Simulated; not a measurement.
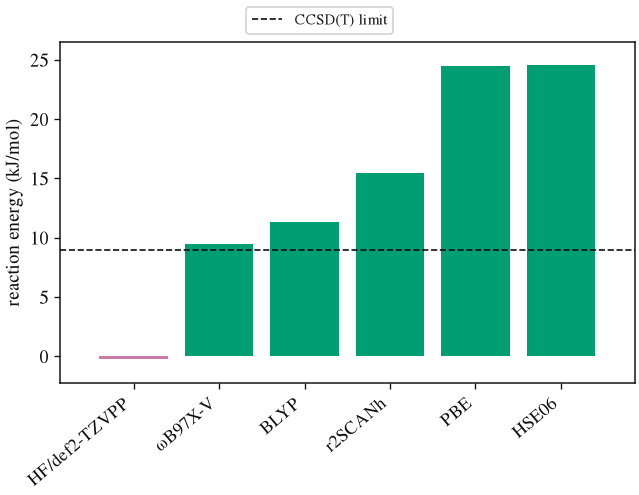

Electronic reaction energy of ZnSiH₄O ([OH][Zn][SiH3]) + CH₄O (CO) → CH₄O₂Zn (C[O][Zn][OH]) + SiH₄ ([SiH4]) (SMILES in brackets) at several levels (functionals in def2-TZVPP unless a basis is named), isolated molecules at PBE0-D4 triple-zeta geometries, minima by their frequencies, no zero-point or thermal terms. The line is frozen-core CCSD(T) at the basis limit (MP2 extrapolated from triple and quadruple zeta, plus CCSD(T) less MP2 in a smaller set). Choice of cores on heavy atoms: Zn/Cu 3s3p. No dispersion term is added to BLYP, r2SCANh, PBE and HSE06. The limit lies 4.1 kJ/mol from CCSD(T)/def2-TZVPP, so the line itself is uncertain by a part of that.

> Which level comes closest to the line (CCSD(T) limit), and which misses most?

Closest ωB97X-V (9.5 kJ/mol), against 8.9 kJ/mol; farthest HSE06 (24.5 kJ/mol).

> Give the values.

| level | kJ/mol | less CCSD(T) limit |
| --- | --- | --- |
| HF/def2-TZVPP | −0.3 | −9.2 |
| ωB97X-V | 9.5 | 0.5 |
| BLYP | 11.3 | 2.4 |
| r2SCANh | 15.5 | 6.5 |
| PBE | 24.5 | 15.5 |
| HSE06 | 24.5 | 15.6 |
| CCSD(T) limit | 8.9 | 0.0 |

Caveats: no scalar relativity up to krypton; one conformer of each flexible molecule.
